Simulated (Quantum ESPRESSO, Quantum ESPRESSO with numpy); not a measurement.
# ZnH2 (invented, CdI2 type): polar coupling, polarons and model mobilities

Wanted: Fröhlich constants, polaron energies and a first estimate of mobilities in ZnH2 (invented, CdI2 type). The cell was relaxed beforehand at this level; its volume lies 35.0 % under that of the starting entry.

Program: Quantum ESPRESSO 7.5. Level of theory: DFT PBEsol, scalar-relativistic, plane waves, GBRV ultrasoft pseudopotentials. Results are calculated unless marked as measured.

### 1. Starting point

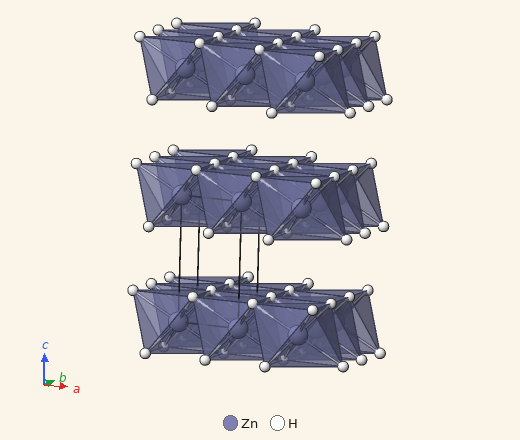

The starting structure, seen slightly off an axis (zinc blue, hydrogen white). 2×2×2 cells are drawn. Some periodic images of atoms are drawn too.

As a file:

```cif
data_structure
_symmetry_space_group_name_H-M 'P 1'
_symmetry_Int_Tables_number 1
_cell_length_a 2.7388
_cell_length_b 2.7388
_cell_length_c 4.2622
_cell_angle_alpha 90.000
_cell_angle_beta 90.000
_cell_angle_gamma 120.000
_cell_volume 27.69
loop_
_atom_site_label
_atom_site_type_symbol
_atom_site_fract_x
_atom_site_fract_y
_atom_site_fract_z
_atom_site_occupancy
Zn1 Zn 0.00000 0.00000 0.00000 1
H2 H 0.33333 0.66667 0.23108 1
H3 H 0.66667 0.33333 0.76892 1
```

### 2. Ground state

The self-consistent density of the unstrained cell, on which its band runs build.

scf.in reads:

```
 &control
    calculation='scf',
    prefix='x',
    outdir='./tmp',
    pseudo_dir='./pseudo',
    tprnfor=.true.,
    tstress=.true.,
 /
 &system
    ibrav=0,
    nat=3,
    ntyp=2,
    ecutwfc=45.0,
    ecutrho=270.0,
    occupations='fixed',
    nbnd=13,
 /
 &electrons
    conv_thr=1.0d-12,
    mixing_beta=0.7,
    electron_maxstep=100,
 /
ATOMIC_SPECIES
 Zn     65.3800  Zn.upf
 H       1.0080  H.upf
CELL_PARAMETERS angstrom
     2.738822205    0.000000000    0.000000000
    -1.369411103    2.371889606    0.000000000
     0.000000000    0.000000000    4.262202540
ATOMIC_POSITIONS crystal
 Zn     0.000000000   0.000000000   0.000000000
 H      0.333333333   0.666666667   0.231082418
 H      0.666666667   0.333333333   0.768917582
K_POINTS automatic
 9 9 6 0 0 0
```

On the command line:

```console
$ OMP_NUM_THREADS=1 mpirun -n 4 pw.x -nk 4 -in scf.in > scf.out
```

What it wrote:

```text
Program PWSCF v.7.5

     This program is part of the open-source Quantum ESPRESSO suite
     for quantum simulation of materials; please cite
         "P. Giannozzi et al., J. Phys.:Condens. Matter 21 395502 (2009);
         "P. Giannozzi et al., J. Phys.:Condens. Matter 29 465901 (2017);
         "P. Giannozzi et al., J. Chem. Phys. 152 154105 (2020);
     in publications or presentations arising from this work. More details at

     Message from routine setup:
[...]
Total force =     0.000029     Total SCF correction =     0.000000

     Computing stress (Cartesian axis) and pressure

          total   stress  (Ry/bohr**3)                   (kbar)     P=       -3.56
  -0.00002525  -0.00000000   0.00000000           -3.71       -0.00        0.00
  -0.00000000  -0.00002525  -0.00000000           -0.00       -3.71       -0.00
   0.00000000   0.00000000  -0.00002220            0.00        0.00       -3.27

     Writing all to output data dir ./tmp/x.save/ :
     XML data file, charge density, pseudopotentials, collected wavefunctions

   JOB DONE.
[key lines of the parts left out:]
!    total energy              =    -463.48188962 Ry
convergence has been achieved in  11 iterations
```

The job ended after 5.7 s (4 MPI ranks of Intel Xeon Platinum 8375C at 2.90GHz (Ice Lake), shared host; peak memory 0.08 GiB; 22 s of CPU time).

Numbers from this step:

| Quantity | Value |
| --- | --- |
| free energy | -6305.9924 eV |
| energy per atom | -2101.9975 eV |
| volume per atom | 9.229 Å³ |
| pressure | -0.3563 GPa |
| gap on the ground-state mesh | 1.725 eV |

At this level the gap is 1.72 eV on the k-mesh of the self-consistent run, which can miss the band edges.

### 3. Effective masses

Central differences along 13 directions give the curvature at each extremum. Two step lengths are used, which the caption names.

bands.in reads:

```
 &control
  verbosity = 'high'
    calculation='bands',
    prefix='x',
    outdir='./tmp',
    pseudo_dir='./pseudo',
 /
 &system
  nbnd = 20
    ibrav=0,
    nat=3,
    ntyp=2,
    ecutwfc=45.0,
    ecutrho=270.0,
    occupations='fixed',
 /
 &electrons
  diago_full_acc = .true.
  diago_thr_init = 1.0d-9
    conv_thr=1.0d-12,
    mixing_beta=0.7,
    electron_maxstep=100,
 /
ATOMIC_SPECIES
 Zn     65.3800  Zn.upf
 H       1.0080  H.upf
CELL_PARAMETERS angstrom
     2.738822205    0.000000000    0.000000000
    -1.369411103    2.371889606    0.000000000
     0.000000000    0.000000000    4.262202540
ATOMIC_POSITIONS crystal
 Zn     0.000000000   0.000000000   0.000000000
 H      0.333333333   0.666666667   0.231082418
 H      0.666666667   0.333333333   0.768917582
K_POINTS crystal
 159
   0.333333333  0.333333333  0.000000000 1
   0.350769217  0.324615391  0.000000000 1
   0.333333333  0.348433252  0.000000000 1
   0.333333333  0.333333333  0.027134024 1
   0.345662365  0.337846072  0.000000000 1
   0.345662365  0.316491563  0.000000000 1
   0.345662365  0.327168818  0.019186652 1
   0.345662365  0.327168818 -0.019186652 1
      [... 151 more points cut here ...]
```

On the command line:

```console
$ OMP_NUM_THREADS=1 mpirun -n 4 pw.x -nk 4 -in bands.in > bands.out
```

What it wrote:

```text
[banner, memory and clock lines left out]
Program PWSCF v.7.5

     Atomic positions and unit cell read from directory:
     ./tmp/x.save/

     Message from routine setup:
     using ibrav=0 with symmetry is DISCOURAGED, use correct ibrav instead

     G-vector sticks info

     bravais-lattice index     =            0
     lattice parameter (alat)  =       5.1756  a.u.
     unit-cell volume          =     186.8482 (a.u.)^3
     number of atoms/cell      =            3
     number of atomic types    =            2
     number of electrons       =        22.00
[...]
18.0595  19.9364  31.7781  32.4258

          k = 0.3333 0.5948 0.0000 (   954 PWs)   bands (ev):

[...]
18.0365  19.9408  31.7257  32.4881

          k = 0.3333 0.5774 0.0174 (   954 PWs)   bands (ev):

[...]
17.8799  19.9354  32.1675  32.1675

     [... levels at further points cut ...]
          k = 0.2549 0.3865-0.0201 (   952 PWs)   bands (ev):

  -119.3538 -73.6869 -73.6827 -73.6785  -1.6190  -1.3241  -0.9165  -0.6049
    -0.4435   0.8430   5.8011   9.9214  11.4923  13.2429  16.3928  17.8547
    21.2110  22.8329  27.3264  30.5824

     XML data file, pseudopotentials, collected wavefunctions
```

Wall time 5.5 s (4 MPI ranks); peak memory 0.09 GiB; 21 s of CPU time.

This step gave:

* gap: 1.686 eV
* least direct gap at the extrema: 3.163 eV

Principal masses from central differences at 0.008 and 0.03 1/Å; none where several bands meet, where no mass tensor could be fitted or where the gap at the point is too small for a parabola; 0.04 and 0.08 1/Å away from Γ, extrapolated to zero step, since the plane-wave count jumps with k. Band extrema:

| band | point | k1 | k2 | k3 | valleys in the zone | degeneracy | E - E_VBM (eV) | direct gap there (eV) | m1 (m_e) | m2 (m_e) | m3 (m_e) | DOS mass of one valley (m_e) | conductivity mass (m_e) | non-parabolicity (1/eV) |
| --- | --- | --- | --- | --- | --- | --- | --- | --- | --- | --- | --- | --- | --- | --- |
| conduction | K | 0.3333 | 0.3333 | 0 | 2 | 1 | 1.686 | 3.374 | 0.214 | 0.214 | 1.54 | 0.414 | 0.301 | - |
| conduction | (0,0.44,-0.42) | 0 | 0.4405 | -0.418 | 6 | 1 | 2.258 | 3.163 | 0.132 | 0.758 | 1.11 | 0.481 | 0.306 | - |
| valence | Γ-K 0.70 | 0.2348 | 0.2348 | 0 | 6 | 1 | 0 | 3.985 | 0.32 | 0.569 | 1.14 | 0.593 | 0.521 | - |

The refined gap is 1.686 eV, 39 meV under the value on the ground-state mesh, which misses an extremum.

### 4. Deformation potentials

Levels of different cells share no zero. Differences between bands need none; single edges are taken against the potential at the nuclei and a deep semicore band.

This step: DFT PBEsol, scalar-relativistic, plane waves, GBRV ultrasoft pseudopotentials (Quantum ESPRESSO with numpy post-processing).

This step gave:

```
modulus for uniform scaling (Voigt)     : 42.7 GPa
conduction volume potential             : -4.552 eV, from the deepest semicore band
valence volume potential                : -2.498 eV, from the deepest semicore band
longitudinal constants                  : 120.7, 120.7, 17.6 GPa, along x, y and z of the run's Cartesian frame, ions relaxed
effective acoustic potentials           : 6.06, 2.99 eV, electrons and holes, as the scattering model takes them: the volume part, with a shear part where a uniaxial potential or b and d were obtained; below cubic symmetry the r.m.s. over the strain directions that were run, each counted once
bulk modulus                            : 14.8 GPa
volume deformation potential of the gap : -2.054 eV, dE_gap/dlnV
pressure coefficient of the gap         : -198.4 meV/GPa
```

Central differences at +-0.01; hydro per unit volume strain; mean over a degenerate set; potential at the nuclei: smooth potential under a Gaussian of 0.2 Å, mean over atoms; neither reference gives absolute potentials. Deformation, by row:

| strain | band | point | kx (Å⁻¹) | ky (Å⁻¹) | kz (Å⁻¹) | dE/d(strain), from the electrostatic potential at the nuclei (eV) | the same from the deepest semicore band (eV) | lowest branch less the mean (eV) | highest branch less the mean (eV) |
| --- | --- | --- | --- | --- | --- | --- | --- | --- | --- |
| hydro | conduction | K | -1.529 | 0 | 0 | -4.47 | -4.552 | - | - |
| hydro | conduction | (0,0.44,-0.42) | -1.011 | 0.584 | 0.616 | -0.816 | -0.899 | - | - |
| hydro | valence | Γ-K 0.70 | -1.077 | 0 | 0 | -2.416 | -2.498 | - | - |
| xx | conduction | K | -1.529 | 0 | 0 | -7.991 | -8.149 | - | - |
| xx | conduction | (0,0.44,-0.42) | -1.011 | 0.584 | 0.616 | -5.384 | -5.541 | - | - |
| xx | conduction | (0,0.44,-0.42) | 0 | -1.167 | 0.616 | 3.544 | 3.387 | - | - |
| xx | valence | Γ-K 0.70 | -1.077 | 0 | 0 | -6.221 | -6.378 | - | - |
| xx | valence | Γ-K 0.70 | -0.539 | -0.933 | 0 | -0.853 | -1.01 | - | - |
| zz | conduction | K | -1.529 | 0 | 0 | 2.574 | 2.637 | - | - |
| zz | conduction | (0,0.44,-0.42) | -1.011 | 0.584 | 0.616 | 2.387 | 2.449 | - | - |
| zz | valence | Γ-K 0.70 | -1.077 | 0 | 0 | -1.956 | -1.893 | - | - |

One per cent more volume, by uniform scaling, moves the gap of 1.69 eV by -21 meV.

### 5. Zone-centre phonons and dielectric response

Polar scattering is set by the two dielectric constants and the longitudinal optical modes, which linear response at the zone centre gives.

This step: DFT PBEsol, scalar-relativistic, plane waves, GBRV ultrasoft pseudopotentials (Quantum ESPRESSO 7.5).

ph.in reads:

```
phonons
 &inputph
    prefix='x',
    outdir='./tmp',
    fildyn='g.dyn',
    tr2_ph=1.0d-16,
    epsil=.true.,
 /
0.000000000 0.000000000 0.000000000
```

scf.in is that of step 2.

On the command line:

```console
$ OMP_NUM_THREADS=1 mpirun -n 4 ph.x -nk 4 -in ph.in > ph.out
```

What it wrote:

```text
[banner, memory and clock lines left out]
Program PHONON v.7.5

     ./tmp/x.save/

     IMPORTANT: XC functional enforced from input :
     Exchange-correlation= PBESOL
                           (   1   4  10   8   0   0   0)
     Any further DFT definition will be discarded
     Please, verify this is what you really want

     G-vector sticks info

     Reading collected, re-writing distributed wavefunctions in ./tmp/

     Number and degeneracy of irreps per q-point
       N         xq(1)         xq(2)         xq(3)   N irreps
[...]
freq (    8) =      29.658061 [THz] =     989.286443 [cm-1]
     freq (    9) =      34.141100 [THz] =    1138.824497 [cm-1]
 **************************************************************************

     Mode symmetry, D_3d (-3m)  point group:

     freq (   1-   1) =        -22.1  [cm-1]   --> A_2u L_2'       I
     freq (   2-   3) =        -20.2  [cm-1]   --> E_u  L_3'       I
     freq (   4-   5) =        419.4  [cm-1]   --> E_u  L_3'       I
     freq (   6-   6) =        931.4  [cm-1]   --> A_2u L_2'       I
     freq (   7-   8) =        989.3  [cm-1]   --> E_g  L_3        R
     freq (   9-   9) =       1138.8  [cm-1]   --> A_1g L_1        R
```

Wall time 77 s (4 MPI ranks); peak memory 0.15 GiB; 5.1 min of CPU time.

ε∞:

```
9.15 0.00 0.00
0.00 9.15 0.00
0.00 0.00 3.97
```

Born charge (rows field, columns displacement), before the sum rule (e), principal values of the symmetric part by kind of site:

| atom | atoms with these values | low | middle | high | mean |
| --- | --- | --- | --- | --- | --- |
| Zn1 | 1 | 0.73 | 2.47 | 2.47 | 1.89 |
| H2 | 2 | -1.24 | -1.24 | -0.37 | -0.95 |

In full for Zn1:

```
2.47 0.00 0.00
0.00 2.47 0.00
0.00 0.00 0.73
```

Normalised displacements of the dynamical-matrix file; no sum rule. Modes at Γ, with each element's share of the kinetic energy (negative means imaginary):

| mode | frequency (cm⁻¹) | symmetry | Zn % | H % |
| --- | --- | --- | --- | --- |
| 1 | -22.1 | A_2u L_2' I | 97 | 3 |
| 2 | -20.2 | E_u L_3' I | 97 | 3 |
| 3 | -20.2 | E_u L_3' I | 97 | 3 |
| 4 | 419.4 | E_u L_3' I | 3 | 97 |
| 5 | 419.4 | E_u L_3' I | 3 | 97 |
| 6 | 931.4 | A_2u L_2' I | 3 | 97 |
| 7 | 989.3 | E_g L_3 R | 0 | 100 |
| 8 | 989.3 | E_g L_3 R | 0 | 100 |
| 9 | 1138.8 | A_1g L_1 R | 0 | 100 |

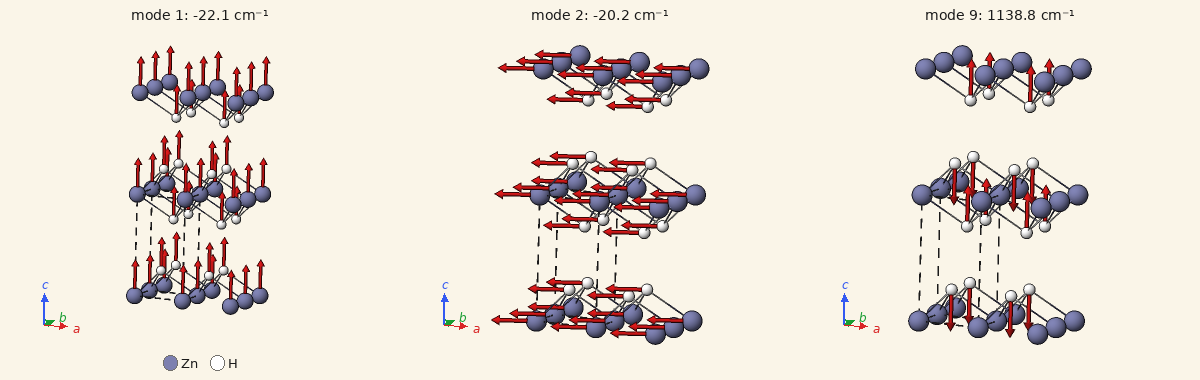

Displacement patterns of modes 1, 2 and 9 at Γ; arrows are exaggerated. Bonds to atoms that aren't drawn are left out. 2×2×2 cells are drawn. Some periodic images of atoms are drawn too.

### 6. dynmat.x

The dynamical matrix is diagonalised with the sum rule, and the modes' dipoles give the ionic part of the static constant.

dynmat.in reads:

```
 &input
    fildyn='g.dyn',
    asr='simple',
    fileig='dynmat.eig',
    lperm=.true.,
 /
```

On the command line:

```console
$ dynmat.x -in dynmat.in > dynmat.out
```

What it wrote:

```text
[banner, memory and clock lines left out]
Program DYNMAT v.7.5

     Reading Dynamical Matrix from file g.dyn
     ...Force constants read
     ...epsilon and Z* read
     A direction for q was not specified:TO-LO splitting will be absent

     Polarizability (A^3 units)
     multiply by 0.318412 for Clausius-Mossotti correction
        17.951702    0.000000    0.000000
         0.000000   17.951702   -0.000000
         0.000000    0.000000    6.544572

     IR activities are in (D/A)^2/amu units

# mode   [cm-1]    [THz]      IR
    1     -0.00   -0.0000    0.0000
[...]
... with zone-center polar mode contributions
[...]
-0.000000   40.913422   -0.000000
         0.000000   -0.000000    4.536387

0     0.000000   0.000000   )
 (  0.705883   0.000000     0.041585   0.000000    -0.000000   0.000000   )
 ( -0.705883   0.000000    -0.041585   0.000000    -0.000000   0.000000   )
     freq (    9) =      34.141006 [THz] =    1138.821377 [cm-1]
 ( -0.000000   0.000000     0.000000   0.000000     0.000000   0.000000   )
 ( -0.000000   0.000000     0.000000   0.000000    -0.707107   0.000000   )
 (  0.000000   0.000000    -0.000000   0.000000     0.707107   0.000000   )
 **************************************************************************
```

Wall time 0.66 s (1 thread); peak memory 0.15 GiB.

Unit eigenvectors of the mass-weighted matrix after the sum rule; no LO-TO term. The modes at Γ (shares of kinetic energy by element, %):

| mode | frequency (cm⁻¹) | symmetry | Zn % | H % |
| --- | --- | --- | --- | --- |
| 1 | 0.0 | A_2u L_2' I | 97 | 3 |
| 2 | 0.0 | E_u L_3' I | 97 | 3 |
| 3 | 0.0 | E_u L_3' I | 97 | 3 |
| 4 | 418.6 | E_u L_3' I | 3 | 97 |
| 5 | 418.6 | E_u L_3' I | 3 | 97 |
| 6 | 931.4 | A_2u L_2' I | 3 | 97 |
| 7 | 988.9 | E_g L_3 R | 0 | 100 |
| 8 | 988.9 | E_g L_3 R | 0 | 100 |
| 9 | 1138.8 | A_1g L_1 R | 0 | 100 |

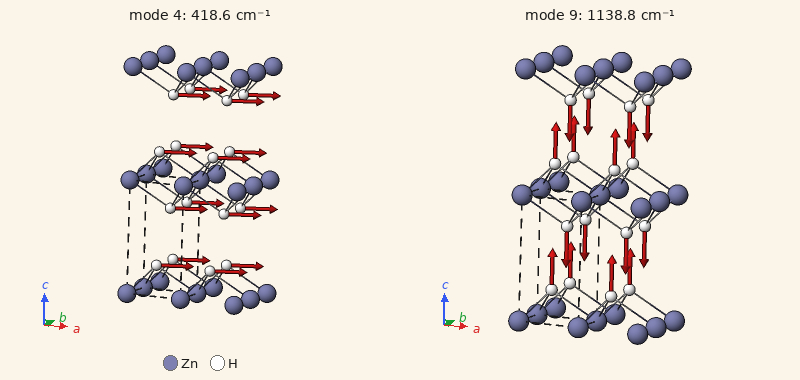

Displacement patterns of modes 4 and 9 at Γ; arrows are exaggerated. Bonds to atoms that aren't drawn are left out. 2×2×2 cells are drawn. Some periodic images of atoms are drawn too.

Each mode apart, no LO-TO term. Infrared lines, with heights relative to the strongest:

| position (cm⁻¹) | lines merged | label | IR intensity, relative |
| --- | --- | --- | --- |
| 419 | 2 | E_u L_3' I | 100 |
| 931 | 1 | A_2u L_2' I | 4.4 |
| 989 | 2 | E_g L_3 R | 0.0 |
| 1139 | 1 | A_1g L_1 R | 0.0 |

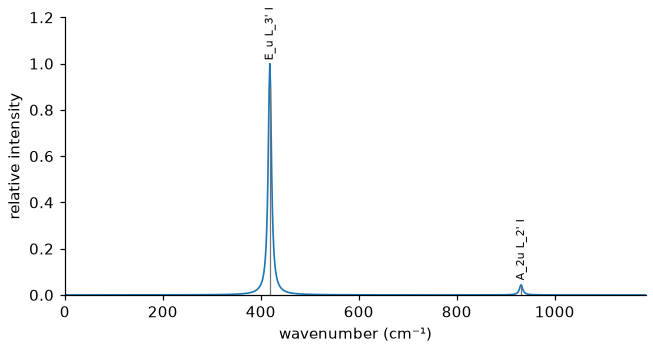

The infrared spectrum, broadened with Lorentzians of width 8 cm⁻¹; bars mark the lines.

ε₀ (ions relaxed, fixed cell):

```
40.91  0.00  0.00
 0.00 40.91  0.00
 0.00  0.00  4.54
```

### 7. Zone-centre modes with the field of longitudinal waves

dynmat.in reads:

```
 &input
    fildyn='g.dyn',
    asr='simple',
    fileig='dynmat.eig',
    q(1)=1.0,
    q(2)=0.0,
    q(3)=0.0,
 /
```

On the command line:

```console
$ dynmat.x -in dynmat.in > dynmat.out
```

What it wrote:

```text
[banner, memory and clock lines left out]
Program DYNMAT v.7.5

     Reading Dynamical Matrix from file g.dyn
     ...Force constants read
     ...epsilon and Z* read

     Polarizability (A^3 units)
     multiply by 0.318412 for Clausius-Mossotti correction
        17.951702    0.000000    0.000000
         0.000000   17.951702   -0.000000
         0.000000    0.000000    6.544572

     IR activities are in (D/A)^2/amu units

# mode   [cm-1]    [THz]      IR
    1     -0.00   -0.0000    0.0000
    2     -0.00   -0.0000    0.0000
    3     -0.00   -0.0000    0.0000
[...]
freq (    7) =      29.646419 [THz] =     988.898090 [cm-1]
 (  0.000000   0.000000    -0.000000   0.000000    -0.000000   0.000000   )
 (  0.348618   0.000000    -0.615196   0.000000    -0.000000   0.000000   )
 ( -0.348618   0.000000     0.615196   0.000000    -0.000000   0.000000   )
     freq (    8) =      29.646419 [THz] =     988.898090 [cm-1]
[...]
freq (    9) =      34.141006 [THz] =    1138.821377 [cm-1]
[...]
(  0.000000   0.000000    -0.000000   0.000000    -0.707107   0.000000   )
 ( -0.000000   0.000000     0.000000   0.000000     0.707107   0.000000   )
 **************************************************************************
```

It took 0.66 s on 1 thread; peak memory 0.15 GiB.

### 8. Zone-centre modes with the field of longitudinal waves

dynmat.in reads:

```
 &input
    fildyn='g.dyn',
    asr='simple',
    fileig='dynmat.eig',
    q(1)=0.0,
    q(2)=0.0,
    q(3)=1.0,
 /
```

On the command line:

```console
$ dynmat.x -in dynmat.in > dynmat.out
```

What it wrote:

```text
[banner, memory and clock lines left out]
Program DYNMAT v.7.5

     Reading Dynamical Matrix from file g.dyn
     ...Force constants read
     ...epsilon and Z* read

     Polarizability (A^3 units)
     multiply by 0.318412 for Clausius-Mossotti correction
        17.951702    0.000000    0.000000
         0.000000   17.951702   -0.000000
         0.000000    0.000000    6.544572

     IR activities are in (D/A)^2/amu units

# mode   [cm-1]    [THz]      IR
    1      0.00    0.0000    0.0000
    2      0.00    0.0000    0.0000
    3      0.00    0.0000    0.0000
[...]
freq (    7) =      29.646419 [THz] =     988.898090 [cm-1]
 ( -0.000000   0.000000     0.000000   0.000000    -0.000000   0.000000   )
 (  0.449661   0.000000     0.545715   0.000000     0.000000   0.000000   )
 ( -0.449661   0.000000    -0.545715   0.000000    -0.000000   0.000000   )
     freq (    8) =      29.846086 [THz] =     995.558261 [cm-1]
[...]
freq (    9) =      34.141006 [THz] =    1138.821377 [cm-1]
[...]
(  0.000000   0.000000    -0.000000   0.000000    -0.707107   0.000000   )
 (  0.000000   0.000000     0.000000   0.000000     0.707107   0.000000   )
 **************************************************************************
```

Elapsed: 0.66 s, on 1 thread; peak memory 0.15 GiB.

[end of part 1 of 2]

[Launcher and loader lines and one remark on files are left out of these logs.]

[Logs are printed without paths, hosts, clocks, repeated set-up lines and the standing remarks that a program may print on its own settings, such as how far it seeks lower states.]

[Hosts, paths, dates, database ids (printed as entryN), source tags and the programs' standing remarks are cut or masked in the printed files.]
